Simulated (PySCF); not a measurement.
# C₃H₉AlS: core binding energies at several levels of theory, part 3 of 4

PySCF 2.14.0. Atoms count from 0. Earlier steps stand in the parts before.

## Step 8: Core-electron binding energies: SCAN, X2C

The job: settings as JSON, then the geometry in Å.

```
{"job": {"kind": "xps", "basis": "pcX-1"}, "charge": 0, "multiplicity": 1}
C     -0.993323    -1.514062     0.296503
C     -0.295749    -0.185933     0.053517
C     -1.250763     0.994340     0.095169
S      1.024475     0.026246     1.340977
Al     2.725817     0.702047     0.169601
H     -1.463631    -1.532877     1.292265
H     -0.285919    -2.353720     0.240472
H     -1.782140    -1.672912    -0.456628
H      0.204138    -0.214104    -0.928317
H     -0.732875     1.938299    -0.128457
H     -1.712402     1.089949     1.090359
H     -2.055986     0.859428    -0.645737
H      2.546410     0.826154    -1.404507
H      4.062795     1.022527     0.956409
```

Method: delta-SCF UKS SCAN, pcX-1 on the ionised atom, pcseg-1 elsewhere, spin-free X2C.

Standard output:

```text
ground state, core basis on atom 0 (C), 133 functions
  cycle   1  E = -761.62244775  |g| = 4.66e-01
  cycle   2  E = -761.53114410  |g| = 6.98e-01
  cycle   3  E = -761.68384984  |g| = 1.25e-01
  cycle   4  E = -761.68925979  |g| = 3.57e-02
  cycle   5  E = -761.68960828  |g| = 7.78e-03
  cycle   6  E = -761.68962350  |g| = 3.30e-03
  cycle   7  E = -761.68962855  |g| = 1.35e-03
  cycle   8  E = -761.68962897  |g| = 3.18e-04
  E(ground) = -761.74102494 Eh
hole in C 1s of atom 0
  cycle   1  E = -750.44786662  |g| = 1.50e+00
  cycle   2  E = -749.76891982  |g| = 1.79e+00
  cycle   3  E = -750.94752621  |g| = 3.60e-01
  cycle   4  E = -750.98411134  |g| = 2.02e-01
  cycle   5  E = -751.00602975  |g| = 5.37e-02
  cycle   6  E = -751.00737940  |g| = 1.34e-02
  cycle   7  E = -751.00748633  |g| = 3.30e-03
  cycle   8  E = -751.00749672  |g| = 1.55e-03
  cycle   9  E = -751.00749901  |g| = 7.56e-04
  cycle  10  E = -751.00749852  |g| = 2.44e-04
  E(ion) = -751.05843660 Eh   <S^2> = 0.7674   hole on atom = 1.000   binding energy = 290.688 eV
ground state, core basis on atom 1 (C), 133 functions
  cycle   1  E = -761.68988934  |g| = 4.62e-02
  cycle   2  E = -761.68950129  |g| = 5.91e-02
  cycle   3  E = -761.69035022  |g| = 6.81e-03
  cycle   4  E = -761.69035730  |g| = 4.85e-03
  cycle   5  E = -761.69036651  |g| = 6.38e-04
  cycle   6  E = -761.69036467  |g| = 9.68e-05
  E(ground) = -761.74128091 Eh
hole in C 1s of atom 1
  cycle   1  E = -750.39975319  |g| = 1.52e+00
  cycle   2  E = -748.61522853  |g| = 2.33e+00
  cycle   3  E = -750.83212269  |g| = 4.88e-01
  cycle   4  E = -750.93045480  |g| = 2.72e-01
  cycle   5  E = -750.97925491  |g| = 9.81e-02
  cycle   6  E = -750.98409072  |g| = 1.81e-02
  cycle   7  E = -750.98433293  |g| = 6.62e-03
  cycle   8  E = -750.98437971  |g| = 2.97e-03
  cycle   9  E = -750.98439245  |g| = 1.87e-03
  cycle  10  E = -750.98439710  |g| = 5.71e-04
  cycle  11  E = -750.98439840  |g| = 2.25e-04
  E(ion) = -751.03626649 Eh   <S^2> = 0.7809   hole on atom = 1.000   binding energy = 291.298 eV
ground state, core basis on atom 3 (S), 145 functions
  cycle   1  E = -761.83416730  |g| = 2.63e-01
  cycle   2  E = -761.83331640  |g| = 7.27e-02
  cycle   3  E = -761.83157033  |g| = 1.09e-01
  cycle   4  E = -761.83484084  |g| = 4.97e-03
  cycle   5  E = -761.83484619  |g| = 2.61e-03
  cycle   6  E = -761.83484621  |g| = 4.52e-04
  E(ground) = -761.87099293 Eh
hole in S 1s of atom 3
  cycle   1  E = -669.61570904  |g| = 5.08e+00
  cycle   2  E = -669.90005141  |g| = 2.17e+00
  cycle   3  E = -670.22746378  |g| = 1.05e+00
  cycle   4  E = -670.79438348  |g| = 3.16e-01
  cycle   5  E = -670.84434505  |g| = 8.96e-02
  cycle   6  E = -670.84760871  |g| = 4.37e-02
  cycle   7  E = -670.84852025  |g| = 1.20e-02
  cycle   8  E = -670.84859248  |g| = 4.05e-03
  cycle   9  E = -670.84860234  |g| = 5.11e-04
  cycle  10  E = -670.84860033  |g| = 3.43e-04
  E(ion) = -670.87716029 Eh   <S^2> = 0.7514   hole on atom = 1.000   binding energy = 2476.068 eV
hole in S 2p of atom 3
  cycle   1  E = -755.16500120  |g| = 1.52e+00
  cycle   2  E = -755.04164923  |g| = 1.29e+00
  cycle   3  E = -755.57378858  |g| = 2.84e-01
  cycle   4  E = -755.61670449  |g| = 8.88e-02
  cycle   5  E = -755.62077825  |g| = 3.16e-02
  cycle   6  E = -755.62126849  |g| = 1.17e-02
  cycle   7  E = -755.62133667  |g| = 5.01e-03
  cycle   8  E = -755.62135029  |g| = 1.47e-03
  cycle   9  E = -755.62135375  |g| = 7.49e-04
  cycle  10  E = -755.62135291  |g| = 2.03e-04
  E(ion) = -755.66464144 Eh   <S^2> = 0.7553   hole on atom = 1.001   binding energy = 168.883 eV
  2p3/2 = 168.333 eV   2p1/2 = 169.563 eV
ground state, core basis on atom 4 (Al), 145 functions
  cycle   1  E = -761.76428991  |g| = 1.57e-01
  cycle   2  E = -761.76371603  |g| = 6.33e-02
  cycle   3  E = -761.76336696  |g| = 6.42e-02
  cycle   4  E = -761.76475310  |g| = 1.01e-02
  cycle   5  E = -761.76477248  |g| = 1.16e-03
  cycle   6  E = -761.76477318  |g| = 2.83e-04
  E(ground) = -761.77948802 Eh
hole in Al 1s of atom 4
  cycle   1  E = -703.16846278  |g| = 3.97e+00
  cycle   2  E = -702.71350558  |g| = 2.18e+00
  cycle   3  E = -703.27087811  |g| = 1.07e+00
  cycle   4  E = -704.05964051  |g| = 4.17e-01
  cycle   5  E = -704.16401014  |g| = 1.41e-01
  cycle   6  E = -704.17593023  |g| = 5.21e-02
  cycle   7  E = -704.17757522  |g| = 1.68e-02
  cycle   8  E = -704.17770188  |g| = 6.87e-03
  cycle   9  E = -704.17773323  |g| = 1.37e-03
  cycle  10  E = -704.17773351  |g| = 4.18e-04
  E(ion) = -704.19693835 Eh   <S^2> = 0.7532   hole on atom = 1.000   binding energy = 1566.901 eV
hole in Al 2p of atom 4
  cycle   1  E = -758.50229697  |g| = 1.06e+00
  cycle   2  E = -757.92229620  |g| = 1.21e+00
  cycle   3  E = -758.52389093  |g| = 5.61e-01
  cycle   4  E = -758.78186326  |g| = 9.10e-02
  cycle   5  E = -758.78399210  |g| = 5.99e-02
  cycle   6  E = -758.78670045  |g| = 1.75e-02
  cycle   7  E = -758.78687751  |g| = 8.15e-03
  cycle   8  E = -758.78691453  |g| = 2.53e-03
  cycle   9  E = -758.78691679  |g| = 7.64e-04
  cycle  10  E = -758.78691711  |g| = 2.58e-04
  E(ion) = -758.80872235 Eh   <S^2> = 0.7609   hole on atom = 1.003   binding energy = 80.839 eV
  2p3/2 = 80.397 eV   2p1/2 = 80.948 eV
```

It took 38 s on 1 thread of Arm Neoverse V1, shared host; peak memory 0.5 GiB.

The holes in one table. −ε is the ground-state orbital energy:

```
       hole  stands for                 environment  ΔSCF (eV; 2p as the shell's mean)  −ε (eV)   ⟨S²⟩
  C1s on C0      C0, C2               methyl carbon                             290.69    273.5  0.767
  C1s on C1          C1          sp3 CH bonded to S                             291.30    274.9  0.781
  S1s on S3          S3      sulfur bonded to C, Al                            2476.07   2414.4  0.751
  S2p on S3          S3      sulfur bonded to C, Al                             168.74    157.6  0.755
Al1s on Al4         Al4  aluminium bonded to S, 2 H                            1566.90   1518.4  0.753
Al2p on Al4         Al4  aluminium bonded to S, 2 H                              80.58     71.0  0.761
```

Each hole run stands for the others of its class of like atoms.

With the spin-orbit splitting: S3 2p3/2 168.33, 2p1/2 169.56 eV; Al4 2p3/2 80.40, 2p1/2 80.95 eV. The table gives each 2p level as the mean over the whole 2p shell (two parts 2p3/2, one part 2p1/2), which differs a little from the single hole in the log.

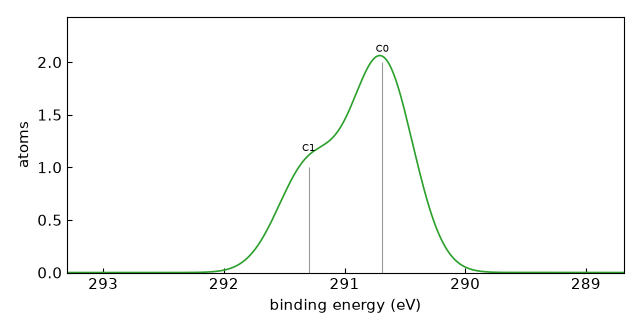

The C1s photoelectron lines, weighted by the number of atoms. Lines are broadened to a width of 0.60 eV (Gaussian).

## Step 9: Core-electron binding energies: SCAN, X2C

Settings changed since step 8:

```diff
@@ -1,2 +1,2 @@
-{"job": {"kind": "xps", "basis": "pcX-1"}, "charge": 0, "multiplicity": 1}
+{"job": {"kind": "xps", "basis": "def2-TZVP"}, "charge": 0, "multiplicity": 1}
 C     -0.993323    -1.514062     0.296503
```

With the program's defaults for keys left out, this is: delta-SCF UKS SCAN, def2-TZVP on the ionised atom, pcseg-1 elsewhere, spin-free X2C.

Standard output:

```text
ground state, core basis on atom 0 (C), 140 functions
  cycle   1  E = -761.63833405  |g| = 4.74e-01
  cycle   2  E = -761.54182863  |g| = 7.16e-01
  cycle   3  E = -761.70166726  |g| = 1.29e-01
  cycle   4  E = -761.70738045  |g| = 3.50e-02
  cycle   5  E = -761.70771469  |g| = 7.91e-03
  cycle   6  E = -761.70772978  |g| = 3.20e-03
  cycle   7  E = -761.70773367  |g| = 1.38e-03
  cycle   8  E = -761.70773234  |g| = 3.57e-04
  E(ground) = -761.75957241 Eh
hole in C 1s of atom 0
  cycle   1  E = -750.46468068  |g| = 1.47e+00
  cycle   2  E = -749.79398753  |g| = 1.67e+00
  cycle   3  E = -750.93152913  |g| = 4.01e-01
  cycle   4  E = -750.98671752  |g| = 2.09e-01
  cycle   5  E = -751.01040776  |g| = 4.89e-02
  cycle   6  E = -751.01150579  |g| = 1.50e-02
  cycle   7  E = -751.01164261  |g| = 3.12e-03
  cycle   8  E = -751.01165109  |g| = 1.77e-03
  cycle   9  E = -751.01165319  |g| = 7.21e-04
  cycle  10  E = -751.01165411  |g| = 2.88e-04
  E(ion) = -751.06256753 Eh   <S^2> = 0.7662   hole on atom = 1.000   binding energy = 291.080 eV
ground state, core basis on atom 1 (C), 140 functions
  cycle   1  E = -761.70994173  |g| = 2.22e-02
  cycle   2  E = -761.70989574  |g| = 2.51e-02
  cycle   3  E = -761.71006640  |g| = 3.36e-03
  cycle   4  E = -761.71006634  |g| = 1.98e-03
  cycle   5  E = -761.71006847  |g| = 4.98e-04
  E(ground) = -761.76155214 Eh
hole in C 1s of atom 1
  cycle   1  E = -750.41802586  |g| = 1.48e+00
  cycle   2  E = -748.61278987  |g| = 2.23e+00
  cycle   3  E = -750.80804973  |g| = 5.32e-01
  cycle   4  E = -750.94027176  |g| = 2.64e-01
  cycle   5  E = -750.98369645  |g| = 1.03e-01
  cycle   6  E = -750.98925420  |g| = 1.94e-02
  cycle   7  E = -750.98954436  |g| = 6.94e-03
  cycle   8  E = -750.98959661  |g| = 3.45e-03
  cycle   9  E = -750.98961319  |g| = 2.06e-03
  cycle  10  E = -750.98961967  |g| = 7.12e-04
  cycle  11  E = -750.98962021  |g| = 2.74e-04
  E(ion) = -751.04144171 Eh   <S^2> = 0.7803   hole on atom = 1.000   binding energy = 291.709 eV
ground state, core basis on atom 3 (S), 142 functions
  cycle   1  E = -761.72434401  |g| = 4.84e-02
  cycle   2  E = -761.72339248  |g| = 7.05e-02
  cycle   3  E = -761.72498610  |g| = 9.87e-03
  cycle   4  E = -761.72500262  |g| = 3.48e-03
  cycle   5  E = -761.72500562  |g| = 6.30e-04
  cycle   6  E = -761.72500567  |g| = 2.79e-04
  E(ground) = -761.76369002 Eh
hole in S 1s of atom 3
  cycle   1  E = -669.48678309  |g| = 3.45e+00
  cycle   2  E = -669.55454215  |g| = 1.83e+00
  cycle   3  E = -670.03045034  |g| = 9.37e-01
  cycle   4  E = -670.56340987  |g| = 1.98e-01
  cycle   5  E = -670.58061594  |g| = 9.07e-02
  cycle   6  E = -670.58535095  |g| = 1.94e-02
  cycle   7  E = -670.58546597  |g| = 1.25e-02
  cycle   8  E = -670.58555106  |g| = 1.75e-03
  cycle   9  E = -670.58555368  |g| = 7.61e-04
  cycle  10  E = -670.58555339  |g| = 2.34e-04
  E(ion) = -670.61824291 Eh   <S^2> = 0.7513   hole on atom = 1.000   binding energy = 2480.194 eV
hole in S 2p of atom 3
  cycle   1  E = -755.05018080  |g| = 1.46e+00
  cycle   2  E = -754.79947713  |g| = 1.28e+00
  cycle   3  E = -755.42060666  |g| = 3.46e-01
  cycle   4  E = -755.49403785  |g| = 9.23e-02
  cycle   5  E = -755.49853512  |g| = 3.39e-02
  cycle   6  E = -755.49921455  |g| = 5.83e-03
  cycle   7  E = -755.49923368  |g| = 3.17e-03
  cycle   8  E = -755.49924016  |g| = 1.50e-03
  cycle   9  E = -755.49924128  |g| = 7.46e-04
  cycle  10  E = -755.49924176  |g| = 2.51e-04
  E(ion) = -755.54539796 Eh   <S^2> = 0.7552   hole on atom = 1.001   binding energy = 169.208 eV
  2p3/2 = 168.677 eV   2p1/2 = 169.886 eV
ground state, core basis on atom 4 (Al), 142 functions
  cycle   1  E = -761.73042611  |g| = 3.88e-02
  cycle   2  E = -761.73026070  |g| = 3.90e-02
  cycle   3  E = -761.73057836  |g| = 1.46e-02
  cycle   4  E = -761.73063677  |g| = 7.71e-04
  cycle   5  E = -761.73063511  |g| = 5.77e-04
  cycle   6  E = -761.73063542  |g| = 8.91e-05
  E(ground) = -761.74669870 Eh
hole in Al 1s of atom 4
  cycle   1  E = -703.12158277  |g| = 2.89e+00
  cycle   2  E = -702.69270711  |g| = 1.89e+00
  cycle   3  E = -703.35817791  |g| = 9.05e-01
  cycle   4  E = -704.01337167  |g| = 2.14e-01
  cycle   5  E = -704.03527748  |g| = 9.05e-02
  cycle   6  E = -704.04127996  |g| = 2.63e-02
  cycle   7  E = -704.04152441  |g| = 1.46e-02
  cycle   8  E = -704.04164346  |g| = 4.40e-03
  cycle   9  E = -704.04165388  |g| = 1.37e-03
  cycle  10  E = -704.04165433  |g| = 2.27e-04
  E(ion) = -704.06189272 Eh   <S^2> = 0.7528   hole on atom = 1.000   binding energy = 1569.684 eV
hole in Al 2p of atom 4
  cycle   1  E = -758.46818065  |g| = 1.04e+00
  cycle   2  E = -757.92761988  |g| = 1.14e+00
  cycle   3  E = -758.47434611  |g| = 5.73e-01
  cycle   4  E = -758.74106234  |g| = 7.65e-02
  cycle   5  E = -758.74287074  |g| = 5.50e-02
  cycle   6  E = -758.74524490  |g| = 1.50e-02
  cycle   7  E = -758.74539880  |g| = 4.91e-03
  cycle   8  E = -758.74541199  |g| = 2.24e-03
  cycle   9  E = -758.74541353  |g| = 8.65e-04
  cycle  10  E = -758.74541410  |g| = 3.08e-04
  E(ion) = -758.76903316 Eh   <S^2> = 0.7607   hole on atom = 1.004   binding energy = 81.026 eV
  2p3/2 = 80.583 eV   2p1/2 = 81.133 eV
```

Run time: 43 s. Hardware: 1 thread of Arm Neoverse V1, shared host; peak memory 0.48 GiB.

Binding energies by hole, beside the orbital energy of the ground state; the difference holds orbital relaxation and, for a density functional, its self-interaction error:

```
       hole  stands for                 environment  ΔSCF (eV; 2p as the shell's mean)  −ε (eV)   ⟨S²⟩
  C1s on C0      C0, C2               methyl carbon                             291.08    273.6  0.766
  C1s on C1          C1          sp3 CH bonded to S                             291.71    274.9  0.780
  S1s on S3          S3      sulfur bonded to C, Al                            2480.19   2415.6  0.751
  S2p on S3          S3      sulfur bonded to C, Al                             169.08    157.8  0.755
Al1s on Al4         Al4  aluminium bonded to S, 2 H                            1569.68   1519.1  0.753
Al2p on Al4         Al4  aluminium bonded to S, 2 H                              80.77     71.0  0.761
```

Each hole run stands for the others of its class of like atoms.

With the spin-orbit splitting: S3 2p3/2 168.68, 2p1/2 169.89 eV; Al4 2p3/2 80.58, 2p1/2 81.13 eV. The table gives each 2p level as the mean over the whole 2p shell (two parts 2p3/2, one part 2p1/2), which differs a little from the single hole in the log.

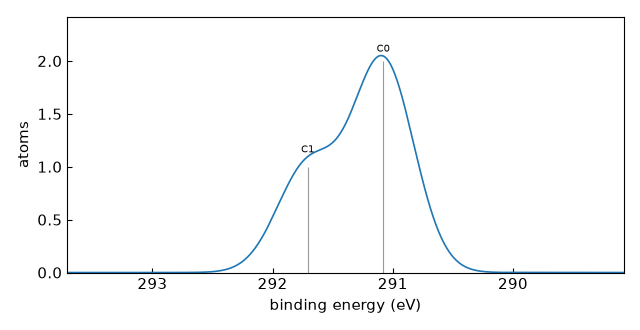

The C1s photoelectron lines, weighted by the number of atoms. Lines are broadened to a width of 0.60 eV (Gaussian).

(Part 3 of 4 ends here.)
